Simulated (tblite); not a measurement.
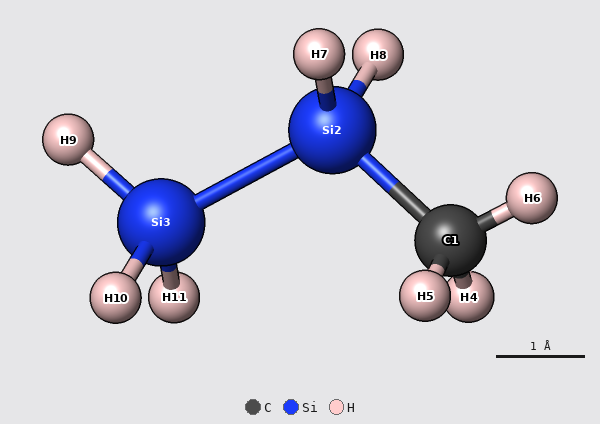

*The structure (ball-and-stick view, seen at a tilt; atoms are numbered from 1 in the order of the input).*

Bond lengths as drawn: C–H 1.09 Å, C–Si 1.90 Å, H–Si 1.47 Å and Si–Si 2.31 Å.

# Frequency calculation, with input and output: CH₈Si₂

System: CH₈Si₂, SMILES C[SiH2][SiH3].
Method: GFN2-xTB, R-SCC (tblite 0.8.0).

The geometry was optimised with GFN2-xTB.

## Output
```
E = -9.65542562 Eh, max gradient 2.34e-05 Eh/bohr
mode   frequency/cm^-1   IR/(km/mol)
   1          23.64          0.001
   2         131.81          0.311
   3         139.46          2.713
   4         365.28         55.942
   5         433.23         39.665
   6         463.30          0.380
   7         463.52          1.527
   8         567.21          3.744
   9         654.47        364.644
  10         742.57        110.035
  11         779.97        686.042
  12         813.06        133.329
  13         819.07         75.426
  14         823.49        133.473
  15         828.46        120.962
  16         844.73         46.417
  17        1374.15          5.277
  18        1493.42          0.068
  19        1495.19          0.630
  20        2173.83        295.674
  21        2185.83        109.394
  22        2221.77        588.185
  23        2226.18        363.029
  24        2236.22        237.966
  25        3028.74         38.058
  26        3030.92         36.168
  27        3036.32          5.563
imaginary modes: 0, zero-point energy 0.076081 Eh = 199.7514 kJ/mol
```

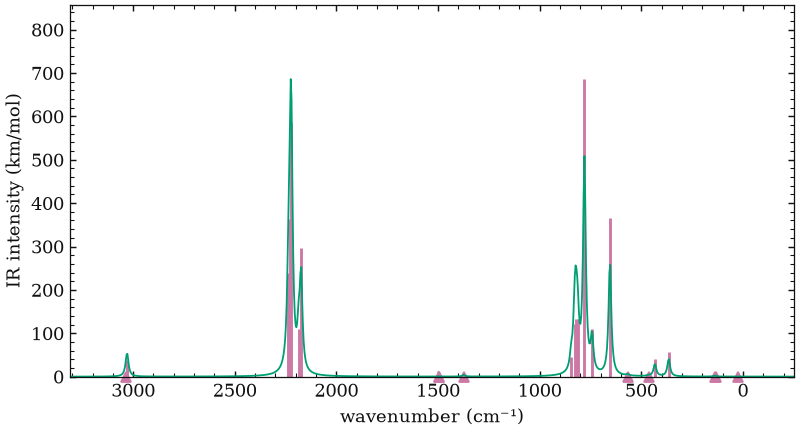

*Harmonic infrared spectrum, unscaled: sticks (degenerate modes added up, dark ones marked on the axis) with a Lorentzian envelope of 16 cm⁻¹ full width, scaled to the tallest stick.*

27 modes from 24 to 3036 cm⁻¹, none imaginary. The strongest line is at 780 cm⁻¹ (686 km/mol).

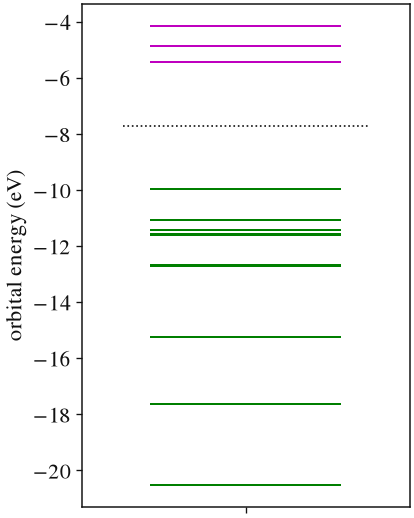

*Orbital energies near the frontier; the dotted line parts filled from empty levels, and levels within 0.02 eV of each other stand side by side.*

Highest filled −9.96 eV, lowest empty −5.45 eV, 4.51 eV apart.

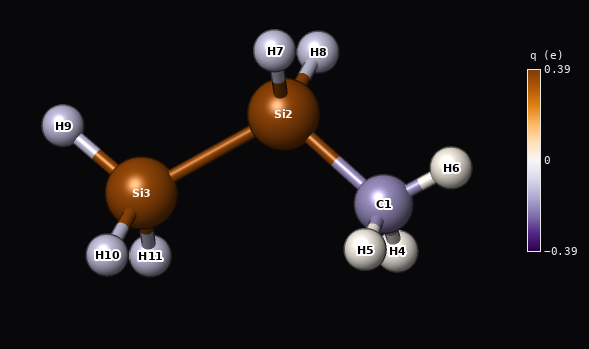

*Mulliken charges, as the colour of each atom (ball-and-stick view, seen at a tilt; atoms are numbered from 1 in the order of the input).*

By element: C −0.20, Si +0.36 to +0.37 and H −0.13 to +0.02 e.

This output came from the following input.

## The input (xtb_job.py)
```python
# GFN2-xTB harmonic vibrations
import json
import numpy as np
from tblite.interface import Calculator
from tblite.interface import symbols_to_numbers
from ase.data import atomic_masses

symbols = list(map(str, np.loadtxt("molecule.xyz", skiprows=2, usecols=0, dtype=str, ndmin=1)))
numbers = np.array(symbols_to_numbers(symbols))
positions = np.loadtxt("molecule.xyz", skiprows=2, usecols=(1, 2, 3), ndmin=2) / 0.529177210903

calc = Calculator("GFN2-xTB", numbers, positions, charge=0, uhf=0)
calc.set("verbosity", 0)
calc.set("accuracy", 0.01)
sp = calc.singlepoint()
h = 0.005  # bohr
n = positions.size
H, D = np.zeros((n, n)), np.zeros((n, 3))
for a in range(n):
    g, d = [], []
    for sign in (1, -1):
        x = positions.ravel().copy()
        x[a] += sign * h
        calc.update(x.reshape(-1, 3))
        y = calc.singlepoint()
        g.append(y.get('gradient').ravel())
        d.append(y.get('dipole'))
    H[a], D[a] = (g[0] - g[1]) / (2 * h), (d[0] - d[1]) / (2 * h)
mass = np.repeat(atomic_masses[numbers], 3)
H = (H + H.T) / 2 / np.sqrt(np.outer(mass, mass))
# project out translations and rotations
com = positions - atomic_masses[numbers] @ positions / atomic_masses[numbers].sum()
T = [np.tile(v, len(numbers)) for v in np.eye(3)] + [np.cross(com, v).ravel() for v in np.eye(3)]
U, sv, _ = np.linalg.svd((np.array(T) * np.sqrt(mass)).T)
Q = U[:, (sv > 1e-3 * sv.max()).sum():]
w, V = np.linalg.eigh(Q.T @ H @ Q)
freq = np.sign(w) * np.sqrt(np.abs(w)) * 5140.487
inten = (((Q @ V).T / np.sqrt(mass)) @ D) ** 2
inten = inten.sum(axis=1) * 974.88
print(f"E = {sp.get('energy'):.8f} Eh, max gradient {np.abs(sp.get('gradient')).max():.2e} Eh/bohr")
print("mode   frequency/cm^-1   IR/(km/mol)")
for i, (v, s) in enumerate(zip(freq, inten), 1):
    print(f"{i:4d} {v:14.2f} {s:14.3f}")
zpe = freq[freq > 0].sum() / 2 / 219474.63
print(f"imaginary modes: {(freq < -10).sum()}, zero-point energy {zpe:.6f} Eh = {zpe * 2625.4996:.4f} kJ/mol")
out = {k: np.asarray(sp.get(k)).tolist() for k in ("energy", "gradient", "charges", "dipole", "orbital-energies", "orbital-occupations")}
out.update(symbols=symbols, positions=(positions * 0.529177210903).tolist(), frequencies=freq.tolist(), intensities=inten.tolist(), zpe=zpe)
json.dump(out, open("results.json", "w"))
```

## File molecule.xyz
```
11

C     -1.027076     0.981139    -0.981725
Si    -0.480894     0.240581     0.682568
Si     1.360322    -1.128589     0.409976
H     -1.285611     0.201825    -1.693734
H     -0.235416     1.579316    -1.425085
H     -1.896798     1.622093    -0.868398
H     -0.224907     1.365253     1.596489
H     -1.640459    -0.470168     1.244570
H      1.809061    -1.711563     1.677170
H      2.517935    -0.423096    -0.150210
H      1.103834    -2.256790    -0.491630
```

Command:
```bash
python xtb_job.py
```

## Summary

| quantity | value |
| --- | --- |
| outcome | converged |
| total energy | −9.655426 hartree |
| basis functions | 30 |
| largest force | 0.002 eV/Å |
| HOMO | −9.96 eV |
| LUMO | −5.45 eV |
| zero-point energy | 0.076081 hartree |
| dipole moment | 0.47 D |
| wavenumbers, lowest and highest | 24 and 3036 cm⁻¹ |
| hardware | 1 thread of Intel Xeon @ 2.50GHz (Skylake/Cascade Lake), 189 GiB of memory available, shared host |
| wall time | 1.2 s |
| peak memory | 0.067 GiB |
